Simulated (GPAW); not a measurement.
## Se K ELNES/XANES of zinc-blende (ZnSe)₁₋ₓ(CdSe)ₓ at x = 0.25 from DFT

What does the Se K edge look like in zinc-blende (ZnSe)₁₋ₓ(CdSe)ₓ at x = 0.25?

Method: X-ray absorption from dipole matrix elements to empty bands, plane-wave PAW revPBE, in GPAW 26.7.0.

## 1. The starting structure

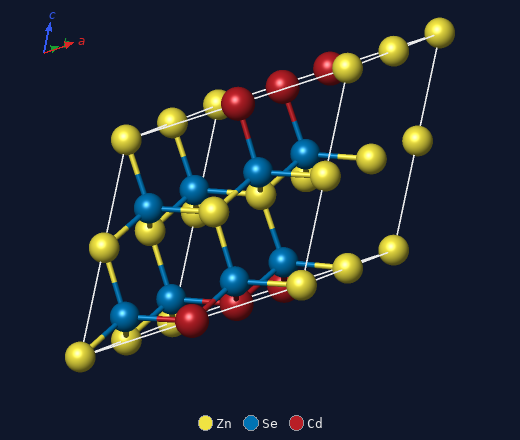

The cell as given, slightly off an axis (zinc yellow, selenium blue, cadmium red). Bonds to atoms that aren't drawn are left out. Some periodic images of atoms are drawn too.

The cell holds 16 atoms: 6 Zn, 8 Se and 2 Cd. Cell: a = 8.151 Å, b = 8.151 Å, c = 8.151 Å, α = 60.0°, β = 60.0°, γ = 60.0°. 16-atom zinc-blende cell, 2 of 8 Zn sites taken by Cd at random, lattice constants typed for the ends and interpolated (Vegard).

Structure file:

```cif
data_structure
_symmetry_space_group_name_H-M 'P 1'
_symmetry_Int_Tables_number 1
_cell_length_a 8.1508
_cell_length_b 8.1508
_cell_length_c 8.1508
_cell_angle_alpha 60.000
_cell_angle_beta 60.000
_cell_angle_gamma 60.000
_cell_volume 382.90
loop_
_atom_site_label
_atom_site_type_symbol
_atom_site_fract_x
_atom_site_fract_y
_atom_site_fract_z
_atom_site_occupancy
Zn1 Zn 0.00030 0.99672 0.00092 1
Se2 Se 0.12315 0.12665 0.12422 1
Zn3 Zn 0.00210 0.00126 0.50237 1
Se4 Se 0.12827 0.12480 0.62318 1
Zn5 Zn 0.99945 0.50141 0.99774 1
Se6 Se 0.12522 0.62531 0.12406 1
Zn7 Zn 0.00161 0.50229 0.50020 1
Se8 Se 0.12552 0.62516 0.62698 1
Cd9 Cd 0.50404 0.99984 0.00028 1
Se10 Se 0.62173 0.12228 0.12312 1
Zn11 Zn 0.49861 0.99906 0.50379 1
Se12 Se 0.62245 0.12345 0.62543 1
Cd13 Cd 0.49804 0.49926 0.99949 1
Se14 Se 0.62898 0.63191 0.12648 1
Zn15 Zn 0.50332 0.49964 0.50080 1
Se16 Se 0.62647 0.62434 0.62687 1
```

## 2. Relaxation

Bond lengths around the absorber set the edge shape, so the atoms are relaxed before any spectrum.

Contents of relax.py:

```python
import numpy as np
from ase import Atoms
from ase.parallel import parprint, paropen
from gpaw import GPAW, PW, FermiDirac, Mixer, MixerDif, setup_paths
from ase.optimize import BFGS

atoms = Atoms('ZnSeZnSeZnSeZnSeCdSeZnSeCdSeZnSe',
    cell=[[0, 5.7635, 5.7635],
     [5.7635, 0, 5.7635],
     [5.7635, 5.7635, 0]],
    scaled_positions=[[0.000298, 0.996717, 0.000922],
     [0.123147, 0.12665, 0.124222],
     [0.002095, 0.001257, 0.50237],
     [0.12827, 0.124798, 0.623176],
     [0.999455, 0.50141, 0.997743],
     [0.12522, 0.625313, 0.124057],
     [0.001614, 0.502288, 0.500202],
     [0.125518, 0.625163, 0.626984],
     [0.504043, 0.999841, 0.000282],
     [0.621728, 0.122276, 0.123124],
     [0.498609, 0.999057, 0.503786],
     [0.622451, 0.123455, 0.62543],
     [0.498036, 0.49926, 0.999494],
     [0.628983, 0.631913, 0.126482],
     [0.50332, 0.499638, 0.500802],
     [0.626467, 0.624336, 0.626866]],
    pbc=True)
atoms.calc = GPAW(legacy_gpaw=True, mode=PW(400, force_complex_dtype=True), xc='revPBE', setups={},
    kpts={'size': (3, 3, 3), 'gamma': True}, occupations=FermiDirac(0.08),
    charge=0, mixer=Mixer(0.1, 5, 50), maxiter=150,
    convergence={'density': 0.0001, 'eigenstates': 1e-6}, txt='relax.txt')
steps = []
opt = BFGS(atoms, logfile='-')
opt.attach(lambda: steps.append([atoms.get_potential_energy(), float(np.linalg.norm(atoms.get_forces(), axis=1).max())]))
done = opt.run(fmax=0.05, steps=30)
out = dict(done=bool(done), steps=steps, frac=atoms.get_scaled_positions().tolist())
import json
with paropen('out.json', 'w') as f:
    json.dump(out, f)
```

Started as:

```bash
OMP_NUM_THREADS=1 mpirun -n 4 gpaw python relax.py
```

Numbers of over 12 decimals in the logs are rounded to 6 here.

Log:

```text
Input parameters:
  convergence: {density: 0.0001,
                eigenstates: 1e-06}
  kpts: {gamma: True,
         size: (3, 3, 3)}
  maxiter: 150
  mixer: {backend: pulay,
          beta: 0.1,
          method: separate,
          nmaxold: 5,
          weight: 50}
  mode: {ecut: 400.0,
         force_complex_dtype: True,
         name: pw}
  occupations: {fixmagmom: False,
                name: fermi-dirac,
[...]
14 Zn    0.03016   -0.01137   -0.03392
 15 Se   -0.00308    0.01226    0.00545
Step     Time          Energy          fmax
BFGS:    0 02:06:19      -41.633956        2.322333
BFGS:    1 02:07:05      -41.861459        1.793918
BFGS:    2 02:07:59      -42.250937        0.291700
BFGS:    3 02:08:39      -42.262608        0.261856
BFGS:    4 02:09:14      -42.267563        0.206020
BFGS:    5 02:09:54      -42.273762        0.081660
BFGS:    6 02:10:34      -42.275346        0.046787
[key lines of the parts left out:]
Converged after 8 iterations.
Dipole moment: (-25.186012, -28.466281, -32.470301) |e|*Ang
Free energy:    -42.275346
Fermi level: 4.61871
```

It took 5.6 min on 4 MPI ranks of Intel Xeon Platinum 8259CL at 2.50GHz (Skylake/Cascade Lake), shared host; peak memory 0.38 GiB.

In 6 steps the energy fell by 641 meV (energies extrapolated to zero smearing) and the largest force to 0.047 eV/Å. Atom 10 (Se; the text counts from 1, the script from 0) is among those that moved most, by 0.17 Å.

## 3. Ground state of the crystal

A plain self-consistent run shows whether there is a gap, which decides the set-up of the core-hole run.

Contents of scf.py:

```python
import numpy as np
from ase import Atoms
from ase.parallel import parprint, paropen
from gpaw import GPAW, PW, FermiDirac, Mixer, MixerDif, setup_paths
from gpaw.test import gen
setup_paths.insert(0, '.')
gen('Se', name='nch1s', xcname='revPBE', corehole=(1, 0, 0), write_xml=True)
from gpaw.mpi import world
world.barrier()

atoms = Atoms('ZnSeZnSeZnSeZnSeCdSeZnSeCdSeZnSe',
    cell=[[0, 5.7635, 5.7635],
     [5.7635, 0, 5.7635],
     [5.7635, 5.7635, 0]],
    scaled_positions=[[0.0012237, 0.9990495, 0.9990189],
     [0.1068998, 0.1309042, 0.1308053],
     [0.0012708, 0.0007664, 0.5008828],
     [0.1255087, 0.1259242, 0.6256815],
     [0.0023555, 0.499742, 0.9978231],
     [0.1085847, 0.6301596, 0.1305318],
     [0.0024175, 0.5008285, 0.5005234],
     [0.1272542, 0.6259113, 0.6247547],
     [0.4975288, 0.0029015, 0.9976816],
     [0.6365317, 0.1125963, 0.1376877],
     [0.498688, 0.9985963, 0.5024056],
     [0.6314369, 0.1307274, 0.6070758],
     [0.4990523, 0.5017072, 0.0006328],
     [0.6376533, 0.6142242, 0.1379262],
     [0.5008313, 0.499375, 0.5027843],
     [0.6320669, 0.6299149, 0.6098182]],
    pbc=True)
atoms.calc = calc = GPAW(legacy_gpaw=True, mode=PW(400, force_complex_dtype=True), xc='revPBE', setups={1: 'nch1s'},
    kpts={'size': (3, 3, 3), 'gamma': True}, occupations=FermiDirac(0.05),
    charge=0, mixer=Mixer(0.1, 5, 50), maxiter=150,
    convergence={'density': 0.0001, 'eigenstates': 1e-6}, txt='scf.txt')
energy = atoms.get_potential_energy() + calc.get_reference_energy()
ef = calc.get_fermi_level()
out = dict(energy=energy, fermi=ef, forces=atoms.get_forces().tolist())
parprint(f'all-electron energy {energy:.4f} eV, Fermi level {ef:.4f} eV')
ev = np.array([[calc.get_eigenvalues(k, s) for k in range(len(calc.get_ibz_k_points()))] for s in range(calc.get_number_of_spins())])
out['homo'], out['lumo'], out['counts'] = ev[ev < ef].max(), ev[ev > ef].min(), sorted(set((ev < ef).sum((0, 2)).tolist()))
out['filled'] = (ev[:, 0] < ef).sum(1).tolist()
import json
with paropen('out.json', 'w') as f:
    json.dump(out, f)
```

Started as:

```bash
OMP_NUM_THREADS=1 mpirun -n 4 gpaw python scf.py
```

Log:

```text
Input parameters:
  convergence: {density: 0.0001,
                eigenstates: 1e-06}
  kpts: {gamma: True,
         size: (3, 3, 3)}
  maxiter: 150
  mixer: {backend: pulay,
          beta: 0.1,
          method: separate,
          nmaxold: 5,
          weight: 50}
  mode: {ecut: 400.0,
         force_complex_dtype: True,
         name: pw}
  occupations: {fixmagmom: False,
                name: fermi-dirac,
                width: 0.05}
  setups: {1: nch1s}
  xc: revPBE

Initialize ...

[... PAW data sets ...]

Reference energy: -1126416.612479  # eV

Spin-paired calculation

[... convergence settings ...]
Symmetries present (total): 1
  [... symmetry matrices ...]

27 k-points: 3 x 3 x 3 Monkhorst-Pack grid
14 k-points in the irreducible part of the Brillouin zone
       k-points in crystal coordinates                weights
   0:     0.00000000    0.00000000    0.00000000          1/27
   1:     0.00000000    0.00000000    0.33333333          2/27
   2:     0.00000000    0.33333333   -0.33333333          2/27
   3:     0.00000000    0.33333333    0.00000000          2/27
   4:     0.00000000    0.33333333    0.33333333          2/27
   5:     0.33333333   -0.33333333   -0.33333333          2/27
   6:     0.33333333   -0.33333333    0.00000000          2/27
   7:     0.33333333   -0.33333333    0.33333333          2/27
   8:     0.33333333    0.00000000   -0.33333333          2/27
   9:     0.33333333    0.00000000    0.00000000          2/27
          ...
  13:     0.33333333    0.33333333    0.33333333          2/27

Wave functions: Plane wave expansion
  Cutoff energy: 400.000 eV
  Number of coefficients (min, max): 6879, 6975
  Pulay-stress correction: 0.000000 eV/Ang^3 (de/decut=0.000000)
  Using FFTW library
  Wavefunction extrapolation:
    Improved wavefunction reuse through dual PAW basis

Occupation numbers: Fermi-Dirac:
  width: 0.0500  # eV

Eigensolver
   Davidson(niter=2)

Densities:
  Coarse grid: 40*40*40 grid
  Fine grid: 80*80*80 grid
  Total Charge: 0.000000

Density mixing:
  Method: separate
  Backend: pulay
  Linear mixing parameter: 0.1
  old densities: 5
  Width of damping distribution: 1.1
  Damping of long wavelength oscillations: 50

[... Hamiltonian set-up ...]
Number of atoms: 16
Number of atomic orbitals: 104
Number of bands in calculation: 91
Number of valence electrons: 144
Bands to converge: occupied

... initialized

Initializing position-dependent things.

Density initialized from atomic densities
Creating initial wave functions:
  91 bands from LCAO basis set

                            Zn
                         Se

                Se
                     Zn            Zn
                  Se  Cd
         Se Cd         Se
                            Zn
               Se
                   Zn
                Se

       Se   Zn

Atomic positions and initial magnetic moments

Positions:
   0 Zn    11.515867    5.764898    5.765075    ( 0.0000,  0.0000,  0.0000)
   1 Se     1.508363    1.370013    1.370583    ( 0.0000,  0.0000,  0.0000)
   2 Zn     2.891255    2.894162    0.011741    ( 0.0000,  0.0000,  0.0000)
   3 Se     4.331879    4.329485    1.449134    ( 0.0000,  0.0000,  0.0000)
   4 Zn     8.631216    5.764529    2.893839    ( 0.0000,  0.0000,  0.0000)
   5 Se     4.384245    1.378148    4.257753    ( 0.0000,  0.0000,  0.0000)
   6 Zn     5.771292    2.898700    2.900458    ( 0.0000,  0.0000,  0.0000)
[...]
13 Se     4.335019    4.470052    7.215196    ( 0.0000,  0.0000,  0.0000)
  14 Zn     5.775945    5.784339    5.764689    ( 0.0000,  0.0000,  0.0000)
  15 Se     7.145202    7.157605    7.273432    ( 0.0000,  0.0000,  0.0000)

Unit cell:
           periodic     x           y           z      points  spacing
  1. axis:    yes    0.000000    5.763500    5.763500    40     0.1664
  2. axis:    yes    5.763500    0.000000    5.763500    40     0.1664
  3. axis:    yes    5.763500    5.763500    0.000000    40     0.1664

  Lengths:   8.150820   8.150820   8.150820
  Angles:   60.000000  60.000000  60.000000

Effective grid spacing dv^(1/3) = 0.1815

iter:   1   -43.529237
iter:   2   -43.359784   -0.70  -1.20
iter:   3   -42.248227   -1.18  -1.27
iter:   4   -42.329692   -1.93  -1.62
iter:   5   -42.579013   -1.58  -1.68
iter:   6   -42.324347   -2.66  -2.17
iter:   7   -42.324191   -1.95  -2.41
iter:   8   -42.274504c  -3.11  -2.65
iter:   9   -42.274442c  -4.01  -3.19
iter:  10   -42.274602c  -4.82  -3.26
iter:  11   -42.274431c  -4.47  -3.33
iter:  12   -42.274581c  -4.77  -3.58
iter:  13   -42.274470c  -5.80  -3.69
iter:  14   -42.274458c  -6.11c -3.81
iter:  15   -42.274463c  -6.69c -3.91
iter:  16   -42.274477c  -5.46  -4.03c
iter:  17   -42.274469c  -7.02c -4.23c

Converged after 17 iterations.

Dipole moment: (-25.187716, -28.468136, -32.472352) |e|*Ang

Energy contributions relative to reference atoms: (reference = -1126416.612479)

Kinetic:       +134.148682
Potential:     -115.657464
External:        +0.000000
XC:             -60.467947
Entropy (-ST):   -0.000002
Local:           -0.297739
SIC:             +0.000000
--------------------------
Free energy:    -42.274470
Extrapolated:   -42.274469

Showing only first 2 kpts
 Kpt  Band  Eigenvalues  Occupancy
  0    70      3.96887    1.99999
  0    71      4.02964    1.99997
  0    72      5.12738    0.00004
  0    73      6.44999    0.00000

  1    70      3.76142    2.00000
  1    71      3.81588    2.00000
  1    72      6.30285    0.00000
  1    73      6.72248    0.00000

Fermi level: 4.59120

Gap: 1.098 eV
Transition (v -> c):
  (s=0, k=0, n=71, [0.00, 0.00, 0.00]) -> (s=0, k=0, n=72, [0.00, 0.00, 0.00])
No difference between direct/indirect transitions

Forces in eV/Ang:
  0 Zn   -0.02390    0.00469    0.03682
  1 Se   -0.00581    0.02293    0.01183
  2 Zn   -0.00939    0.03163   -0.00250
  3 Se   -0.00903   -0.01269   -0.00576
  4 Zn   -0.02480    0.00510    0.02998
  5 Se    0.01548    0.01704   -0.00035
  6 Zn   -0.00536    0.02329   -0.01080
[...]
13 Se   -0.01150   -0.03237   -0.00028
 14 Zn    0.03156   -0.01061   -0.03400
 15 Se   -0.00559    0.01248    0.00702
Scalar-relativistic atomic revPBE calculation for Se (Selenium, Z=34)
Core hole in 1s state (1s occupation: 2.0)
600 radial gridpoints.
|------------------------------------------------|
|------------------------------------------------|
[... the atom generator's iteration count ...]

Energy contributions:
-------------------------
Kinetic:    +2477.971916
XC:           -87.964052
Potential:  -4819.436766
-------------------------
Total:      -2429.428902

state      eigenvalue         ekin         rmax
-----------------------------------------------
1s^2.0 :  -459.271306   587.321016        0.029
2s^2.0 :   -59.039756   114.360491        0.164
2p^6.0 :   -51.947080   111.146233        0.132
3s^2.0 :    -7.844713    26.896934        0.502
3p^6.0 :    -5.622153    24.298796        0.500
3d^10.0:    -1.950171    19.203184        0.453
4s^2.0 :    -0.632740     3.600676        1.515
4p^4.0 :    -0.237876     2.227917        1.813
-----------------------------------------------
(units: Bohr and Hartree)

Generating PAW setup
Kinetic energy of the core from tauc = 2492.509997644418
Cutoffs:
rc(s)=1.600
rc(p)=1.900
rc(d)=1.600
rc(vbar)=1.440
rc(comp)=1.600
rc(nct)=1.900

Kinetic energy of the core states: 2461.858897
Charge: 0.0
Core electrons: 28.0
Valence electrons: 6.0
Pseudo-core charge: 1.075173
Shape function alpha=3.906
Pseudo-electron charge 7.361945
state    eigenvalue         norm
--------------------------------
4s(2) :    -0.632740     1.089437
*s    :     0.367260
4p(4) :    -0.237876     1.026974
*p    :     0.762124
*d    :     0.000000
--------------------------------

Diagonalizing with gridspacing h=0.050

state   all-electron     PAW
-------------------------------
4s:      -0.632740    -0.633239
4p:      -0.237876    -0.238247
*d:                    0.036915
*f:                    0.071179
-------------------------------
all-electron energy -1126458.8869 eV, Fermi level 4.5912 eV
```

Elapsed: 96 s, on 4 MPI ranks; peak memory 0.38 GiB; 6.4 min of CPU time.

The mesh shows a gap of 1.10 eV. The excited electron is kept all the same, so that all members of the series, with or without a gap, are treated alike.

## 4. Reference energy of the cell

The photon energy needs a difference of total energies, so the cell and mesh of the coming hole run are first run without a hole.

scf.py, as its differences from that of step 3:

```diff
@@ -32,3 +32,3 @@
 atoms.calc = calc = GPAW(legacy_gpaw=True, mode=PW(400, force_complex_dtype=True), xc='revPBE', setups={1: 'nch1s'},
-    kpts={'size': (3, 3, 3), 'gamma': True}, occupations=FermiDirac(0.05),
+    kpts={'size': (3, 3, 3), 'gamma': True}, occupations=FermiDirac(0.02),
     charge=0, mixer=Mixer(0.1, 5, 50), maxiter=150,
```

Log:

```text
Input parameters:
  convergence: {density: 0.0001,
                eigenstates: 1e-06}
  kpts: {gamma: True,
         size: (3, 3, 3)}
  maxiter: 150
  mixer: {backend: pulay,
          beta: 0.1,
          method: separate,
          nmaxold: 5,
          weight: 50}
  mode: {ecut: 400.0,
         force_complex_dtype: True,
         name: pw}
  occupations: {fixmagmom: False,
                name: fermi-dirac,
[...]
4s(2) :    -0.632740     1.089437
*s    :     0.367260
4p(4) :    -0.237876     1.026974
*p    :     0.762124
*d    :     0.000000
--------------------------------

Diagonalizing with gridspacing h=0.050

state   all-electron     PAW
-------------------------------
4s:      -0.632740    -0.633239
4p:      -0.237876    -0.238247
*d:                    0.036915
*f:                    0.071179
-------------------------------
all-electron energy -1126458.8869 eV, Fermi level 4.4460 eV
[key lines of the parts left out:]
Converged after 17 iterations.
Dipole moment: (-25.187716, -28.468135, -32.472352) |e|*Ang
Free energy:    -42.274470
Fermi level: 4.44595
```

It took 93 s on 4 MPI ranks; peak memory 0.39 GiB; 6.2 min of CPU time.

Reference energy: -1126458.887 eV with the cores included.

(Continued in part 2 of 3.)

[Banner, clock and machine lines of the logs are left out without a mark of their own.]

[Logs are printed without paths, hosts, clocks, repeated set-up lines and the standing remarks that a program may print on its own settings, such as how far it seeks lower states.]

[Hosts, paths, dates, database ids (printed as entryN), source tags and the programs' standing remarks are cut or masked in the printed files.]

[Lists of maxima count a maximum above −3 eV only where it reaches 4 % of the highest in the window and stands out from its surroundings by 2 % of it (1.5 % where it reaches 55 %); shoulders and weaker maxima are passed over, and of the rest the first, up to two pre-edge ones and the few strongest are named.]
